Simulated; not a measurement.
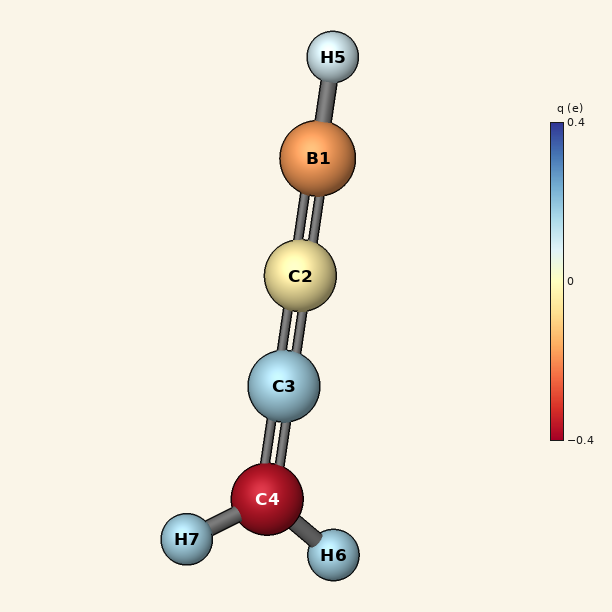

Atoms are coloured by their Mulliken charges. The geometry was computed by an optimisation with PBE0-D4/def2-TZVP. No frequency run is at hand to confirm it as a minimum. Level of theory: RKS PBE0-D4/def2-TZVP.

List the Mulliken charges.

| atom | value (e) |
| --- | --- |
| B1 | −0.18 |
| C2 | −0.05 |
| C3 | 0.17 |
| C4 | −0.37 |
| H5 | 0.09 |
| H6 | 0.17 |
| H7 | 0.17 |

Mulliken values depend strongly on the basis set and can even reverse the polarity of a bond.

The PBE0-D4/def2-TZVP relaxation behind this (7 atoms in its input) took 10 s (wall time) on 2 threads of Arm Neoverse V2. The host was shared with other jobs. The program was a development build.
